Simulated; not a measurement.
Input

```
crystal:
  lattice:
    - [0.0, 5.1385021977, 5.1385021977]
    - [5.1385021977, 0.0, 5.1385021977]
    - [5.1385021977, 5.1385021977, 0.0]
  atoms:
    - { symbol: Ca, position: [0.5, 0.5, 0.5] }
    - { symbol: Sn, position: [0.0, 0.0, 0.0] }
    - { symbol: Cl, position: [0.762836919, 0.237163081, 0.237163081] }
    - { symbol: Cl, position: [0.237163081, 0.762836919, 0.762836919] }
    - { symbol: Cl, position: [0.237163081, 0.762836919, 0.237163081] }
    - { symbol: Cl, position: [0.762836919, 0.237163081, 0.762836919] }
    - { symbol: Cl, position: [0.237163081, 0.237163081, 0.762836919] }
    - { symbol: Cl, position: [0.762836919, 0.762836919, 0.237163081] }
kpoints:
  mp_grid: { grid: [4, 4, 4] }
hamiltonian:
  xc: r2scan
  dispersion: rvv10
scf:
  occupations: { method: fermi_dirac, width: 0.03 }
relax:
  f_tol: 0.01
  cell: {}
  max_steps: 120
output:
  write_density: true
  write_potential: true
  elf: true
  volumetric_format: npy
```

Run with:

```sh
dft run input.yaml --threads 4 --pin off --max-ram 4608MiB --backend cpu --events-out ev --progress --plain --runs-dir out
```

Below, planes, directions and counts refer to the conventional cell (a = 10.28 Å, b = 10.28 Å, c = 10.28 Å, α = 90.00°, β = 90.00°, γ = 90.00°).

The fields are those of the run's last geometry, not of the input's.

Space group Fm-3m; a cell that goes back to a database of computed crystals (as listed there, or changed since), not necessarily the ambient phase; started from the MgZrF6-225 prototype, which need not be the ambient phase.

Level of theory: DFT, r2SCAN+rVV10, plane waves, PAW.

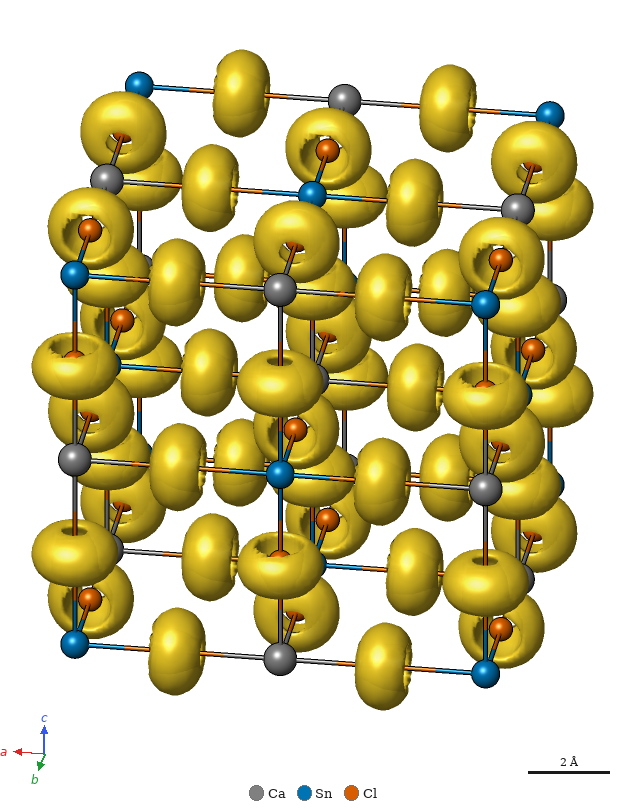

CaSnCl$_{6}$. Isosurface of the ELF at 0.85 (yellow), seen at an oblique angle. Only the valence region is drawn (cores and ρ < 0.01 e/Å³ removed). Sticks mark near contacts.

What do the ELF domains correspond to?

At this value the surface marks out 24 regions wrapped around Cl (the valence shell of each), counted in one cell of 32 atoms. Regions shared between cells count once.

Values along some short contacts:
Sn–Cl (2.43 Å): the ELF peaks at about 0.85 in the valence shell of Cl, 0.8 Å from its nucleus, and is about 0.45 at the midpoint. Ca–Cl (2.71 Å): the ELF peaks at about 0.85 in the valence shell of Cl, 0.8 Å from its nucleus, and is about 0.15 at the midpoint; an ionic contact with no shared pair.

Time and hardware: the r2SCAN+rVV10 relaxation behind this (8 atoms in its input) took 2.2 min (wall time) on 4 threads of Intel Xeon at 2.5 GHz (Skylake/Cascade Lake), with a peak memory of 1.6 GiB. The host was shared, and the program was a development build.
